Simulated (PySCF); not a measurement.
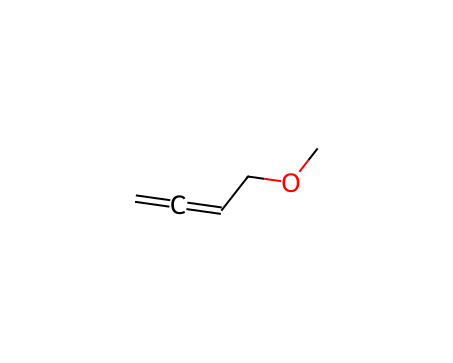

A structural formula.

Give its SMILES.

C=C=CCOC

Give the formula, hydrogens included.

C5H8O.

An optimisation with PBE0-D3(BJ)/def2-SVP gave a structure of which point group?

C1. Other conformers may differ.

More results for the same structure follow; atom numbers are the same in all pictures, views and colours differ. The computed structure is the end point of a PBE0-D3(BJ)/def2-SVP optimisation. No frequency run is at hand to confirm it as a minimum.

**NMR shielding**

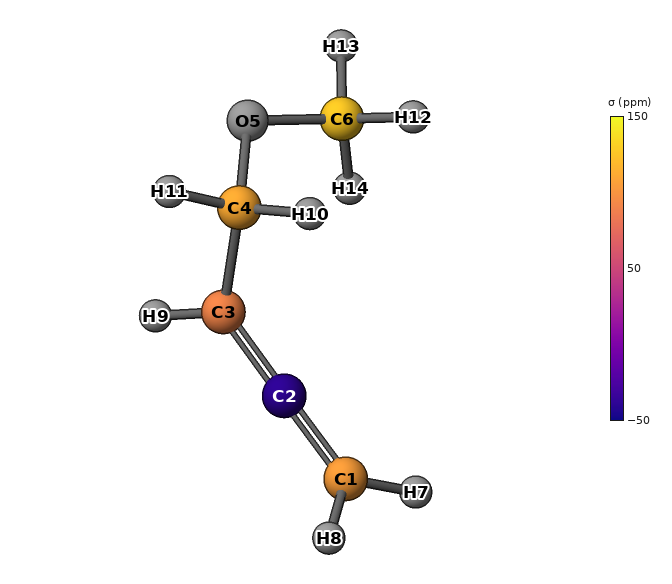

Atoms are coloured by their isotropic NMR shieldings (C only, the others grey). No frequency run is at hand to confirm it as a minimum. Properties computed with GIAO PBE0/pcSseg-1 NMR shielding, non-relativistic, IEF-PCM acetone (PySCF 2.14.0).

Which C atom is the most shielded (lowest chemical shift)?

C6 (128.1 ppm).

Which C atom is the least shielded (highest chemical shift)?

C2 (−38.2 ppm).

How wide is the range of C shifts?

166.3 ppm.

List the isotropic NMR shieldings of the C atoms.

```csv
atom,σ (ppm)
C1,105.3
C2,−38.2
C3,91.2
C4,112.0
C6,128.1
```

**Levels of theory compared**

No frequency run is at hand to confirm it as a minimum. Program: PySCF 2.14.0.

At this fixed geometry, give HOMO energy (eV), HOMO–LUMO gap (eV), dipole (D) at these levels: BHandHLYP/aug-pcX-1 (pcseg-1 on H); PBE0/def2-SVPD; PBE0/def2-SVPD in acetone (IEF-PCM); PBE0/def2-SVPD in water (IEF-PCM); PBE0/pcSseg-1 in acetone (IEF-PCM); PBE0/pcSseg-1 in water (IEF-PCM).

| level | HOMO energy (eV) | HOMO–LUMO gap (eV) | dipole (D) |
| --- | --- | --- | --- |
| BHandHLYP/aug-pcX-1 (pcseg-1 on H) | −8.65 | 9.20 | 1.28 |
| PBE0/def2-SVPD | −7.43 | 7.52 | 1.24 |
| PBE0/def2-SVPD in acetone (IEF-PCM) | −7.45 | 7.60 | 1.64 |
| PBE0/def2-SVPD in water (IEF-PCM) | −7.45 | 7.61 | 1.67 |
| PBE0/pcSseg-1 in acetone (IEF-PCM) | −7.38 | 7.62 | 1.59 |
| PBE0/pcSseg-1 in water (IEF-PCM) | −7.39 | 7.63 | 1.62 |

**Bond orders**

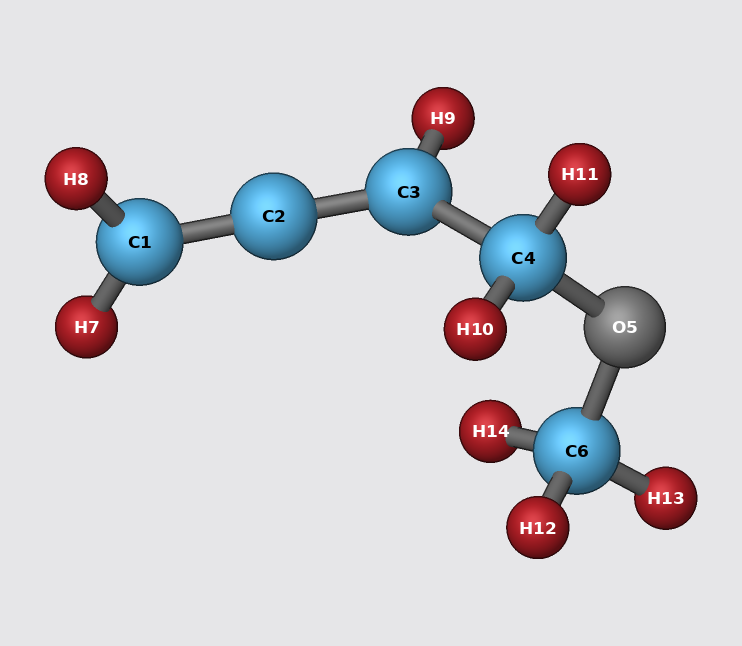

Every bond is drawn as one stick. No frequency run is at hand to confirm it as a minimum. Computed with PBE0/pcSseg-1 in acetone (IEF-PCM) (PySCF 2.14.0).

List the Mayer bond orders of C1–C2, C1–H7, C1–H8, C2–C3, C3–C4, C3–H9, C4–O5, C4–H10, C4–H11, O5–C6, C6–H12, C6–H13, C6–H14.

| bond | Mayer order | length (Å) |
| --- | --- | --- |
| C1–C2 | 2.06 | 1.308 |
| C1–H7 | 0.91 | 1.095 |
| C1–H8 | 0.91 | 1.095 |
| C2–C3 | 1.85 | 1.310 |
| C3–C4 | 1.04 | 1.509 |
| C3–H9 | 0.91 | 1.098 |
| C4–O5 | 0.93 | 1.398 |
| C4–H10 | 0.95 | 1.108 |
| C4–H11 | 0.94 | 1.102 |
| O5–C6 | 0.93 | 1.396 |
| C6–H12 | 0.96 | 1.108 |
| C6–H13 | 0.97 | 1.099 |
| C6–H14 | 0.95 | 1.106 |

**Charges**

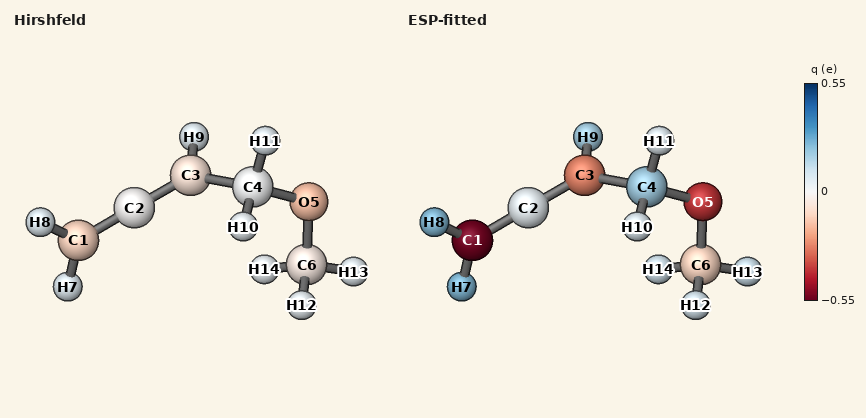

Atomic charges of one calculation by 2 schemes, on one colour scale. No frequency run is at hand to confirm it as a minimum. Level of theory: PBE0/pcSseg-1 in acetone (IEF-PCM) (PySCF 2.14.0).

Which scheme gives the most polar picture (largest mean size of the charges)?

The ESP-fitted charges are the largest in size here.

On which atom do the schemes disagree most?

On C1 (from −0.53 to −0.12 e).

List the charges (e), one line for each set of equivalent atoms.

| atom | Hirshfeld | ESP-fitted |
| --- | --- | --- |
| C1 | −0.12 | −0.53 |
| C2 | −0.01 | 0.04 |
| C3 | −0.07 | −0.27 |
| C4 | 0.00 | 0.19 |
| O5 | −0.16 | −0.39 |
| C6 | −0.05 | −0.11 |
| H7 | 0.06 | 0.24 |
| H8 | 0.06 | 0.23 |
| H9 | 0.06 | 0.18 |
| H10 | 0.04 | 0.07 |
| H11 | 0.05 | 0.06 |
| H12 | 0.04 | 0.09 |
| H13 | 0.05 | 0.11 |
| H14 | 0.03 | 0.10 |

Cost: 7 timed runs behind this (inputs of 14 atoms) needed 20 to 41 s of wall time each (median 34 s), on one thread (processor not recorded). For example: PBE0/pcSseg-1 NMR shielding (2 runs), 20 to 22 s each; PBE0-D3(BJ)/def2-SVP geometry optimisation, 32 s; TDDFT PBE0/def2-SVPD (3 runs), 35 to 41 s each. This isn't a like-for-like benchmark.
